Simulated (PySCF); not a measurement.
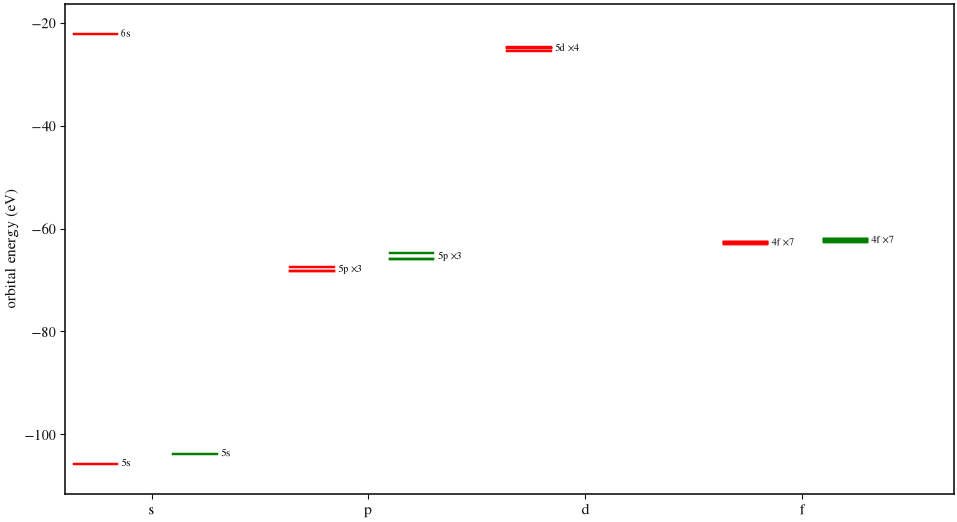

Fig. 1: Orbital energies of the mean field, from the top down to −105.7 eV, by angular momentum, α spin at the left of each column and β at the right; ×n counts the orbitals under one label. Empty levels that the record names by l alone aren't drawn. The highest filled orbital is 6s α at −22.2 eV, the lowest empty one d α at −25.1 eV.

## Run report: Re²⁺, atomic calculation

- system: Re²⁺, configuration 1s2 2s2 2p6 3s2 3p6 3d10 4s2 4p6 4d10 4f14 5s2 5p6 5d4 6s1, multiplicity 6.
- method: unrestricted PBEsol, x2c-TZVPPall plus 1 even-tempered diffuse shell per l, spin-free X2C-1e, Gaussian nucleus (PySCF)

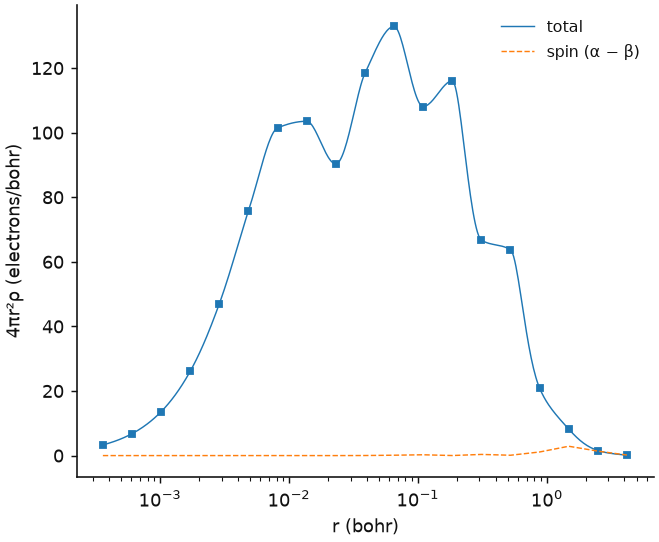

Fig. 2: Spherically averaged radial density 4πr²ρ of the mean field and its spin part; markers are the stored points, which are sparse, and the line is a monotone interpolation between them. The largest stored value is 133 electrons/bohr at r = 0.065 bohr. Root-mean-square radii of the shells: 4d 0.538, 4f 0.649, 5s 1.10, 5p 1.27, 5d 1.87, 6s 2.86 bohr.

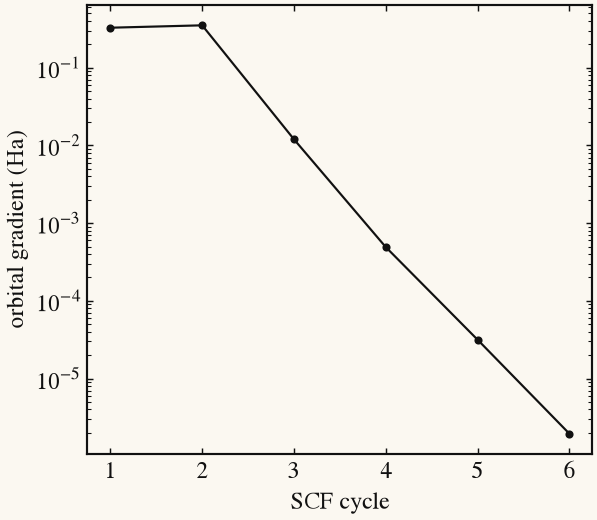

Fig. 3: Convergence: orbital gradient against the SCF cycle. The residual falls almost steadily, with no more than small rises or pauses. It goes from 0.33 to 1.9×10⁻⁶ in 6 steps.

Input and output of the run follow.

## Input
```python
from pyscf import gto, scf, dft, mp, cc
import basis_set_exchange as bse
mol = gto.M(atom="Re 0 0 0", charge=2, spin=5, symmetry="D2h",
            basis=gto.basis.parse(bse.get_basis("x2c-TZVPPall", elements=["Re"], fmt="nwchem", augment_diffuse=1)),
            nucmod="G")
mf = dft.UKS(mol, xc="PBEsol").sfx2c1e()
mf.irrep_nelec = {'Ag': (11, 9), 'B1g': (3, 2), 'B2g': (3, 2), 'B3g': (3, 2), 'Au': (1, 1), 'B1u': (6, 6), 'B2u': (6, 6), 'B3u': (6, 6)}
mf.kernel()
```

The script is an equivalent of what the driver set up; the driver started from orbitals of its own, so the log can be shorter than this script's would be, and it computed the properties (radii, ⟨L²⟩, response) afterwards. It held the occupations shell by shell, which the script's counts by irreducible representation don't always enforce.

## Log (extracts)
```
damping factor = 0
level_shift factor = 0
DIIS = <class 'pyscf.scf.diis.CDIIS'>
diis_start_cycle = 1
diis_space = 10
diis_damp = 0
SCF conv_tol = 1e-09
SCF conv_tol_grad = None
number electrons alpha = 39  beta = 34
XC functionals = PBEsol
    J. P. Perdew, A. Ruzsinszky, G. I. Csonka, O. A. Vydrov, G. E. Scuseria, L. A. Constantin, X. Zhou, and K. Burke.,  Phys. Rev. Lett. 100, 136406 (2008)
    J. P. Perdew, A. Ruzsinszky, G. I. Csonka, O. A. Vydrov, G. E. Scuseria, L. A. Constantin, X. Zhou, and K. Burke.,  Phys. Rev. Lett. 100, 136406 (2008)
cycle= 1 E= -16687.3224253695  delta_E= -0.0305  |g|= 0.328  |ddm|= 0.515
cycle= 2 E= -16687.3200909651  delta_E= 0.00233  |g|= 0.352  |ddm|= 0.274
cycle= 3 E= -16687.3302168484  delta_E= -0.0101  |g|= 0.012  |ddm|= 0.171
cycle= 4 E= -16687.3302450549  delta_E= -2.82e-05  |g|= 0.000492  |ddm|= 0.0142
cycle= 5 E= -16687.3302450883  delta_E= -3.34e-08  |g|= 3.16e-05  |ddm|= 0.000338
cycle= 6 E= -16687.3302450884  delta_E= -1.46e-10  |g|= 1.95e-06  |ddm|= 2.34e-05
converged SCF energy = -16687.3302450884  <S^2> = 8.7513229  2S+1 = 6.0004409
```

## Results in brief

| quantity | value |
| --- | --- |
| outcome | converged |
| total energy | −16687.3302 hartree |
| ⟨S²⟩ | 8.751 |
| ⟨L²⟩ | 6.00 |
| SCF iterations | 6 |
| hardware | 1 CPU thread, shared host |
| CPU time | 4.5 s (integrals apart) |

## Notes

The driver held the occupations shell by shell, and empty d levels lie below the filled 6s. The script shown fixes the counts by irreducible representation only, so by itself it can fall to another configuration. Radii and densities are those of the two-component orbitals, without the picture-change correction, so the innermost s shells come out slightly too small (about 1 % for 1s near Z = 40, more for heavier atoms). This is not the ground configuration of the species.
